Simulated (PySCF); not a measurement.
## C3H11FGaN: excited-state calculation

- system: C3H11FGaN
- method: TDDFT PBE0/def2-SVPD, vertical, gas phase, core orbitals frozen in the response (PySCF 2.14.0)

The geometry comes from this level: GFN2-xTB.

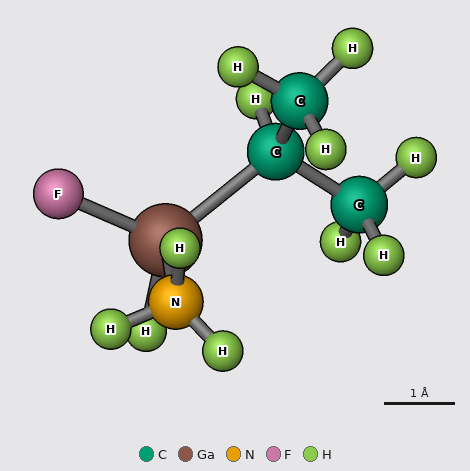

Figure 1. The structure as given in the input (ball-and-stick view, seen at a tilt). Sticks mark near contacts. Bond lengths as drawn: C–C 1.53 Å, C–Ga 2.06 Å, C–H 1.09 to 1.10 Å, F–Ga 1.78 Å, Ga–H 1.56 Å, Ga–N 2.23 Å and H–N 1.02 Å.

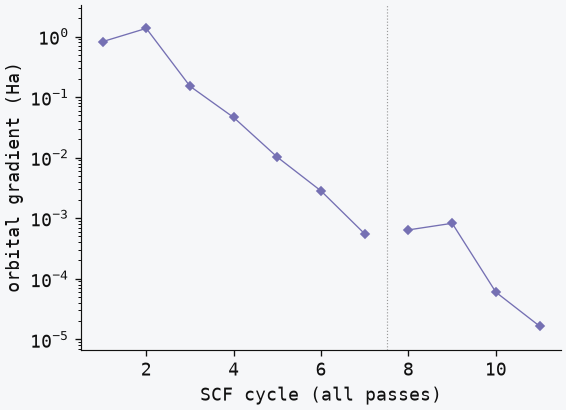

Figure 2. Convergence of the self-consistent field: orbital gradient against the SCF cycle. The dotted line marks the change from a coarse to the final integration grid. The first 7 cycles use a coarse grid, the final grid takes over at cycle 8, and the field converges after 11 cycles in all.

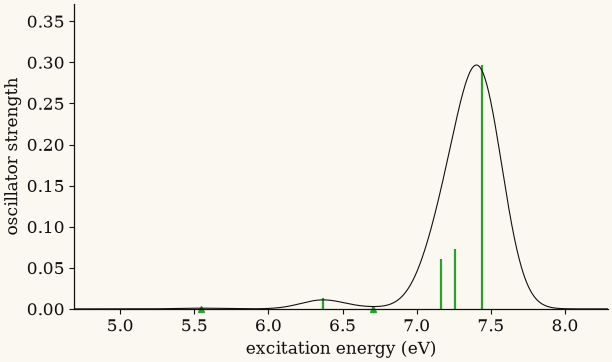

Figure 3. Computed excitations as sticks (degenerate states added up, dark ones marked on the axis), with a Gaussian envelope of 0.35 eV full width at half maximum, scaled to the tallest. Of the 6 states the lowest lies at 5.54 eV (f = 0.001); the strongest line is at 7.44 eV, or 167 nm (f = 0.297).

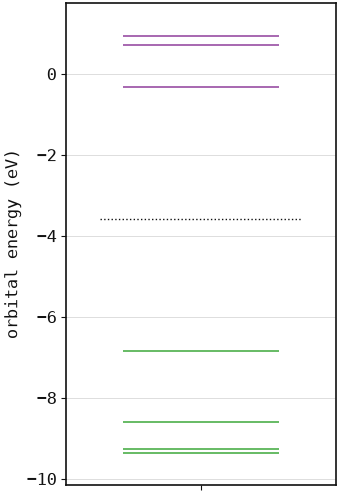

Figure 4. Orbital energies near the frontier; the dotted line parts filled from empty levels, and levels within 0.02 eV of each other stand side by side. Highest filled −6.85 eV, lowest empty −0.33 eV, 6.52 eV apart.

The input and output of the run follow.

## Input
```
{"job": {"kind": "uv", "xc": "PBE0", "basis": "def2-SVPD", "nstates": 6, "ntriplets": 2}, "charge": 0, "multiplicity": 1}
C     -0.882318    -1.457483     0.013911
C     -0.910424    -0.103676    -0.698585
C     -1.840706     0.880619     0.010784
Ga     0.983024     0.690145    -0.850006
N      2.118432     0.168723     0.998157
F      2.234331    -0.246455    -1.699697
H     -0.587776    -1.339299     1.058454
H     -1.864489    -1.931970    -0.006962
H     -0.170894    -2.125924    -0.475189
H     -1.308580    -0.274191    -1.708777
H     -1.828860     1.847203    -0.495588
H     -1.521903     1.037462     1.041934
H     -2.866867     0.509534     0.022432
H      1.348573     2.206938    -0.920669
H      3.066054     0.390028     0.695789
H      2.070608    -0.843150     1.102508
H      1.954797     0.603524     1.901594
```

The first line tells a small driver script what to run in PySCF; the rest is the geometry in Å.

Launch command:
```bash
OMP_NUM_THREADS=1 python <driver script> task.json out
```

## Log
```
coarse grid: 60568 points
cycle   1  E = -2199.3399519997  dE = -4.260e-01  |g| = 8.239e-01  |ddm| = 5.258e+00
cycle   2  E = -2199.1535044509  dE =  1.864e-01  |g| = 1.365e+00  |ddm| = 2.063e+00
cycle   3  E = -2199.4604648118  dE = -3.070e-01  |g| = 1.513e-01  |ddm| = 1.253e+00
cycle   4  E = -2199.4644125882  dE = -3.948e-03  |g| = 4.606e-02  |ddm| = 1.884e-01
cycle   5  E = -2199.4647985265  dE = -3.859e-04  |g| = 1.017e-02  |ddm| = 6.204e-02
cycle   6  E = -2199.4648240154  dE = -2.549e-05  |g| = 2.815e-03  |ddm| = 1.777e-02
cycle   7  E = -2199.4648259022  dE = -1.887e-06  |g| = 5.491e-04  |ddm| = 4.295e-03
final grid: 128608 points
cycle   8  E = -2199.4647779093  dE = -2.153e-07  |g| = 6.405e-04  |ddm| = 1.302e-02
cycle   9  E = -2199.4647778522  dE =  5.709e-08  |g| = 8.232e-04  |ddm| = 2.076e-03
cycle  10  E = -2199.4647780060  dE = -1.538e-07  |g| = 5.993e-05  |ddm| = 9.751e-04
cycle  11  E = -2199.4647780069  dE = -8.813e-10  |g| = 1.649e-05  |ddm| = 1.137e-04
converged SCF energy = -2199.4647780069

Static polarisability (au): isotropic 78.754, principal 70.334 77.749 88.178

Singlet excitations
state   eV       nm        f      main configurations
  1   5.5433    223.7   0.00104   H->L 0.97
  2   6.3663    194.8   0.01280   H->L+1 0.96
  3   6.7057    184.9   0.00182   H->L+2 0.97
  4   7.1626    173.1   0.06042   H->L+3 0.79, H-1->L 0.18
  5   7.2605    170.8   0.07295   H-1->L 0.70, H->L+3 0.13, H->L+4 0.13
  6   7.4391    166.7   0.29675   H->L+4 0.81, H-1->L 0.09

Triplet excitations (Tamm-Dancoff, eV): 5.3959 5.9823
```

## Results in brief

| quantity | value |
| --- | --- |
| outcome | converged |
| total energy | −2199.464778 hartree |
| HOMO | −6.85 eV |
| LUMO | −0.33 eV |
| dipole moment | 4.56 D |
| mean polarisability | 78.75 a.u. |
| lowest singlet excitation | 5.54 eV |
| hardware | 1 CPU thread, shared host |
| wall time | 66 s |
| peak memory | 0.96 GiB |

## Remarks

Spin–orbit coupling is left out, which matters for the heavy atoms.

Hardware used: one thread of Arm Neoverse N1. The machine was shared with other jobs.
